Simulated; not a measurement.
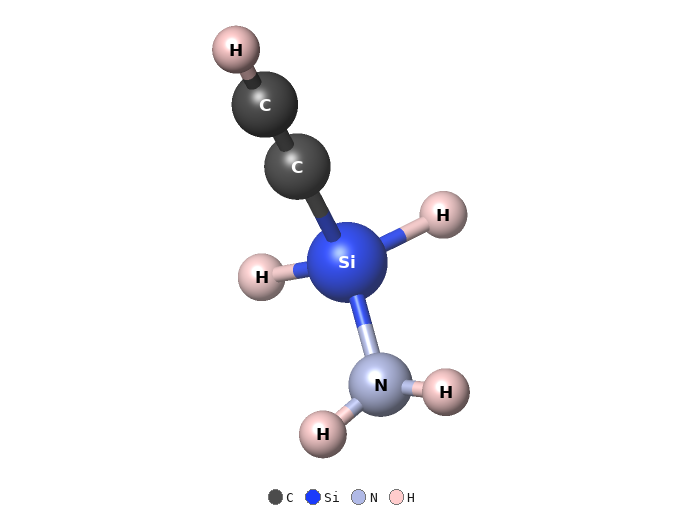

Ball-and-stick drawing of a structure.

The geometry was computed by an optimisation with PBE0-D4/def2-TZVP. No frequency run is at hand to confirm it as a minimum.

Question: Which formula does it have?

Answer: C₂H₅NSi, 9 atoms: 2 carbon, 5 hydrogen, 1 nitrogen and 1 silicon.

Question: How many atoms are distinct by symmetry?

Answer: 7: 1 C, 1 C, 1 Si, 1 N, 1 H, 2 H, 2 H.

Question: Count the bonded pairs by element.

Answer: 2 N–H, 2 Si–H, 1 C–C, 1 C–Si, 1 C–H, 1 N–Si. Sticks follow a distance rule.

More results for the same structure follow; atom numbers are the same in all pictures, views and colours differ.

Shape

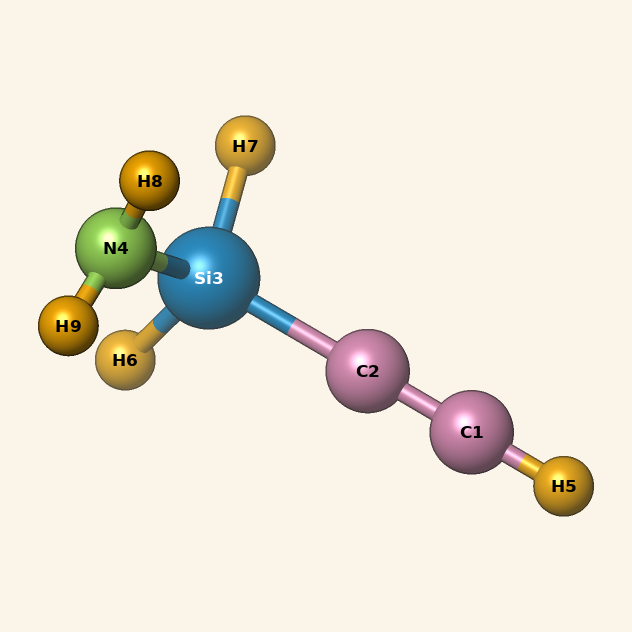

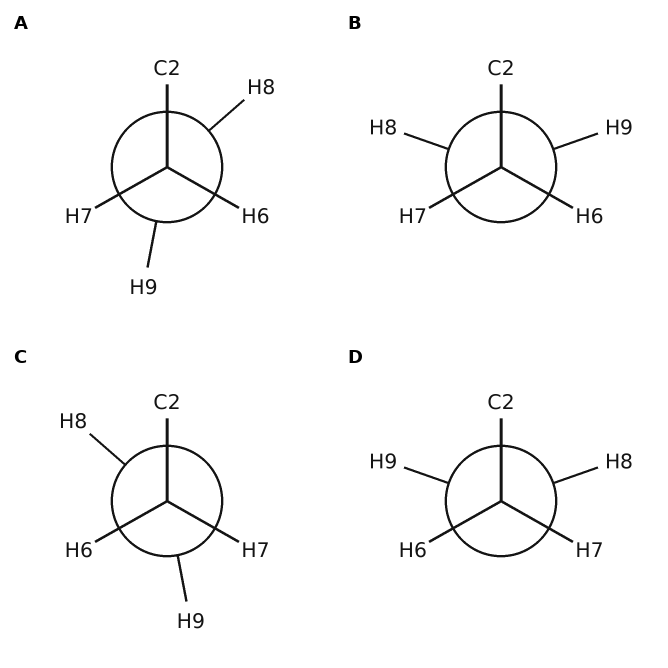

Atoms fade into the background with distance from the viewer. Bonds that would overlap in a projection are set slightly apart. No frequency run is at hand to confirm it as a minimum.

Question: Which Newman projection shows the view along Si3–N4, with Si3 in front?

Answer: D. The torsion angle C2–Si3–N4–H8 is 71°, synclinal (gauche).

Electronic properties

No frequency run is at hand to confirm it as a minimum. Method: RKS r2SCAN-D4/def2-TZVPP.

Question: What is the dispersion correction?

Answer: −3.8 kJ/mol.

Dipole moment

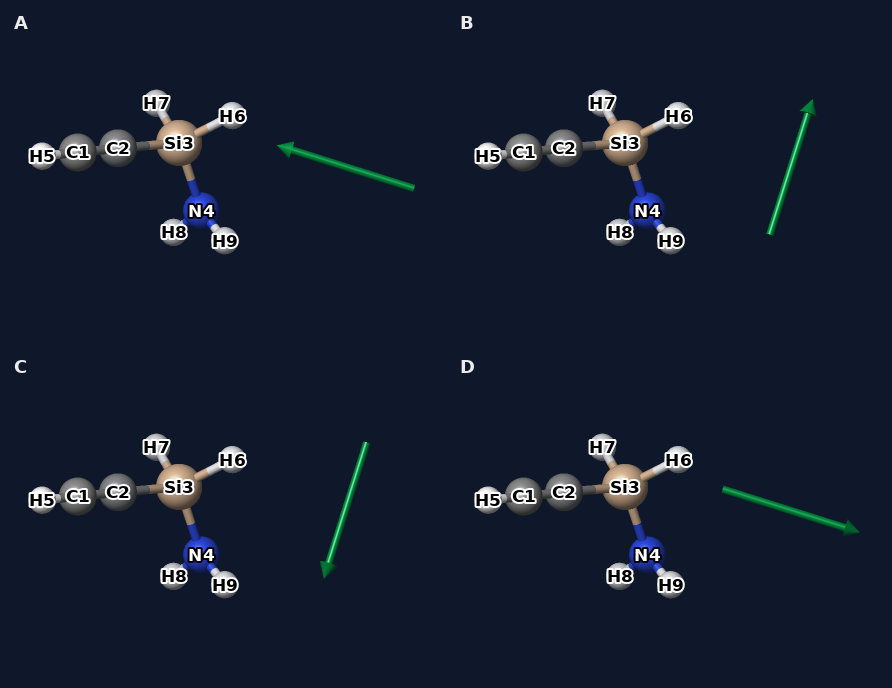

The same molecule four times, each with an arrow. No frequency run is at hand to confirm it as a minimum. Method: RKS PBE0-D4/def2-TZVP.

Question: Which arrow points along the dipole moment, from the negative to the positive end?

Answer: C. The dipole moment is 1.48 D; it points from the side of H6, H7 to the side of H8, H9 (the outermost atoms at the two ends).

Charges

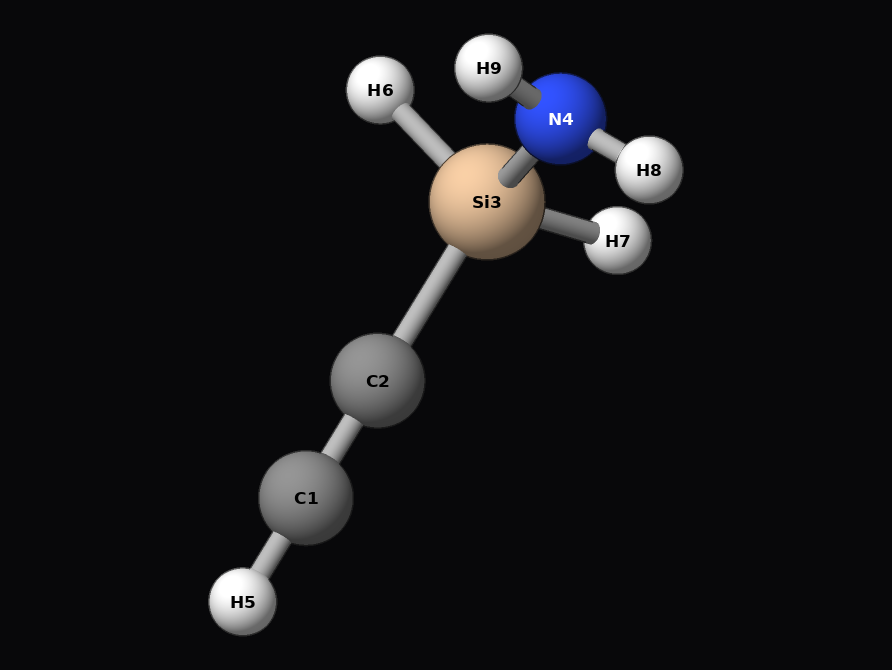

The questions are on Mulliken charges. No frequency run is at hand to confirm it as a minimum. Level of theory: RKS PBE0-D4/def2-TZVP.

Give the Mulliken charges atom by atom.

```
atom  value (e)
  C1      −0.22
  C2      −0.13
 Si3       0.36
  N4      −0.63
  H5       0.18
  H6      −0.02
  H7      −0.02
  H8       0.24
  H9       0.24
```

Mulliken values depend strongly on the basis set and can even reverse the polarity of a bond.

Wall-clock times with 9 atoms in the input: r2SCAN-D4/def2-TZVPP, 4.9 s; PBE0-D4/def2-TZVP, 26 s. They ran on 2 threads of Arm Neoverse V1. Launch command: `dft run in.yaml --threads 2 --pin off --events-out ev --progress --plain --max-ram 4352MiB`. The times give a sense of scale, and aren't a controlled comparison. The hosts were shared, and the program was a development build.
